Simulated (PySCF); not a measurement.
## GaBr₂: frequency calculation

GaBr₂, multiplicity 2, computed with UKS-based PBE0, Ga def2-TZVP, Br def2-TZVP; non-relativistic Hamiltonian; density fitting (PySCF 2.14.0).

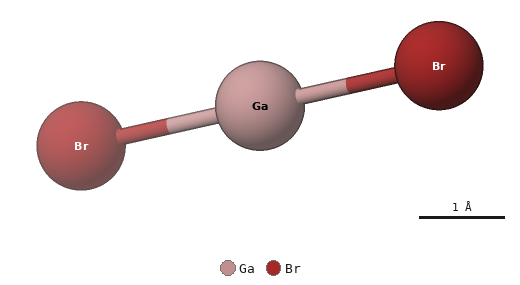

*The structure (ball-and-stick view, seen at a tilt). Sticks mark near contacts.*

Bond lengths as drawn: Br–Ga 2.40 Å.

**Input**
```python
from pyscf import gto, scf, dft
mol = gto.M(atom='''
Ga    -0.000000     0.000000     0.000000
Br     0.000000     0.000000     2.401352
Br    -0.000000    -0.000000    -2.401352''',
    basis={'Ga': 'def2-TZVP', 'Br': 'def2-TZVP'},
    charge=0, spin=1)
mf = dft.UKS(mol, xc='PBE0')
mf.grids.atom_grid = (75, 302)
aux = {'Ga': 'def2-universal-JKFIT', 'Br': 'def2-universal-JKFIT'}
mf = mf.density_fit(auxbasis=aux)
mf.conv_tol = 1e-09
mf.diis_space = 10
mf.max_cycle = 60
mf.verbose = 4
mf.kernel()
```

The script is an equivalent of the set-up of the self-consistent field. The run itself was carried out by a driver, which started from the orbitals of the step before it where there was one and computed the further properties.

Machine: 4 threads of Intel Xeon @ 2.50GHz (Skylake/Cascade Lake), 192 GiB of memory available, shared host.

Command:
```bash
OMP_NUM_THREADS=4 python axn.py task.json out
```

**The program's output**
```
init E= -7072.38924616873
  alpha nocc = 51  HOMO = -0.224004525304098  LUMO = -0.0654927544737539
  beta  nocc = 50  HOMO = -0.315871776998725  LUMO = -0.139396160363141
  HOMO = -0.224004525304  LUMO = -0.139396160363  gap/eV = 2.30231
cycle= 1 E= -7072.38924616872  delta_E= 2.73e-12  |g|= 4.52e-06  |ddm|= 4.96e-06
  alpha nocc = 51  HOMO = -0.22400482913395  LUMO = -0.0654934018830829
  beta  nocc = 50  HOMO = -0.315871463092075  LUMO = -0.139396463287102
  HOMO = -0.224004829134  LUMO = -0.139396463287  gap/eV = 2.30231
Extra cycle  E= -7072.38924616872  delta_E=    0  |g|= 6.97e-06  |ddm|= 7.68e-06
converged SCF energy = -7072.38924616872  <S^2> = 0.75433703  2S+1 = 2.0043323
```

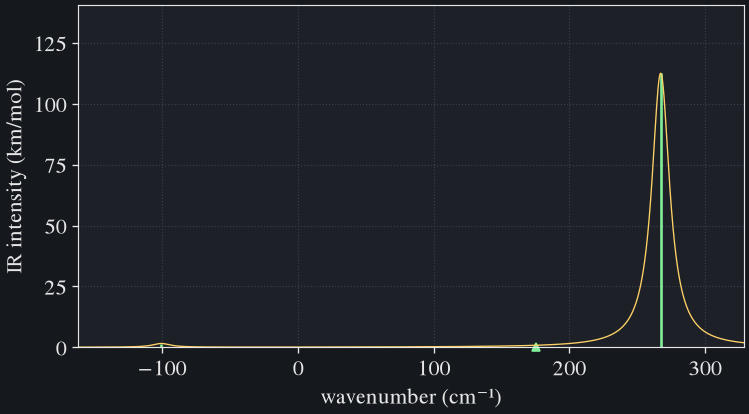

*Harmonic infrared spectrum, unscaled: sticks (degenerate modes added up, dark ones marked on the axis) with a Lorentzian envelope of 16 cm⁻¹ full width, scaled to the tallest stick; imaginary modes are drawn at negative wavenumbers.*

4 modes from 101i to 267 cm⁻¹, 2 imaginary beyond 8i (101i, 101i cm⁻¹): not a minimum. The strongest line is at 267 cm⁻¹ (112 km/mol). All modes, in cm⁻¹ (km/mol): 101i (0.8), 101i (0.8), 175 (0.0), 267 (112).

**Summary**

```tsv
quantity	value
outcome	converged
total energy	−7072.389246 hartree
⟨S²⟩	0.754
zero-point energy	0.001009 hartree
dipole moment	0.00 D
wavenumbers, lowest and highest	101i and 267 cm⁻¹
wall time	83 s (CPU time 4.2 min)
peak memory	1.2 GiB
```
